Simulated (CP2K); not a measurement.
# The C K edge of ethyl formate in the gas phase

The C K edge of one free molecule of ethyl formate (C₃H₆O₂), computed by linear-response time-dependent DFT in CP2K (PBE with 45 % exact exchange, aug-cc-pVDZ basis) at a relaxed geometry; the core level is corrected by the GW2X method. Each line is drawn as a Gaussian of 0.5 eV full width. Dashed lines mark the ionisation thresholds.

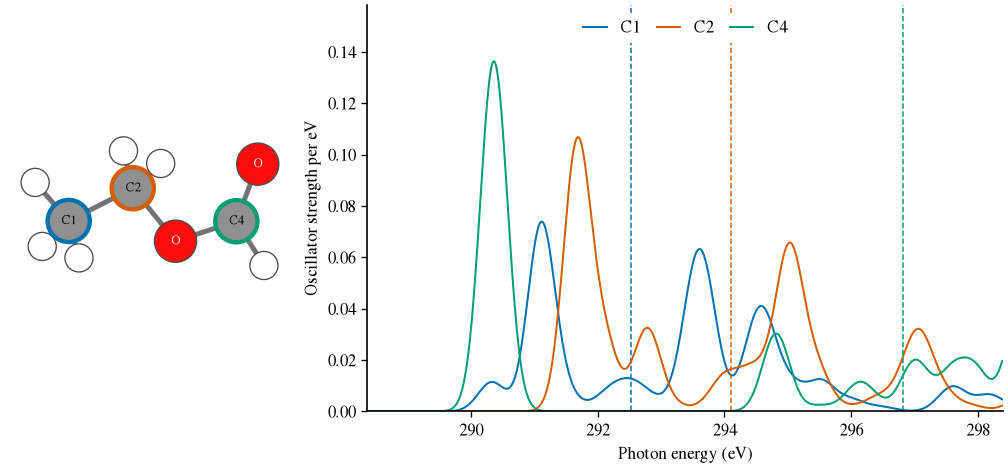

The first maxima lie at 290.3 eV, a weak one, for C1 (bonded to C and three H), 290.4 eV for C4 (bonded to two O and H) and 291.7 eV for C2 (bonded to C, O and two H). The level of C4 is the deepest: its ionisation energy, 296.8 eV, exceeds that of C1 by 4.3 eV. C 1s lines computed in this way lie anywhere from about right to 2.5 eV too high, depending on the molecule; vibrations are left out. Lines above the threshold stand for a continuum and depend on the basis set.

The run (CP2K, core-level spectrum, PBEh(45%), all-electron, C3H6O2, 11 atoms, basis aug-cc-pVDZ) took 28 s on 2 threads of Arm Neoverse V1, shared host.
